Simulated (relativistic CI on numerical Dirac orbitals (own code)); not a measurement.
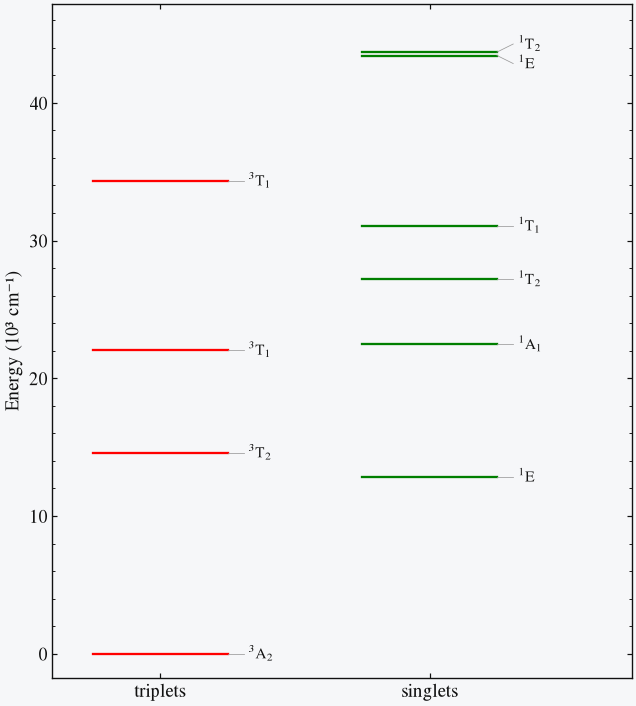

Terms of a d⁸ ion in a cubic field. Parametric ligand-field model of a d shell (Racah B and C, crystal field, no spin-orbit coupling), computed by exact diagonalisation.

Estimate 10Dq, B and C, and say whether the site is octahedral or tetrahedral.

Answer. Octahedral, |10Dq| = 14,600 cm⁻¹, B = 840 cm⁻¹, C = 3,200 cm⁻¹. The ground term is ³A₂, with 2.0 electrons in the e pair. Lowest spin-allowed bands: ³T₂ at 14,600 cm⁻¹, ³T₁ at 22,100 cm⁻¹ and ³T₁ at 34,300 cm⁻¹. Lowest spin-forbidden terms: ¹E at 12,800 cm⁻¹ and ¹A₁ at 22,500 cm⁻¹.
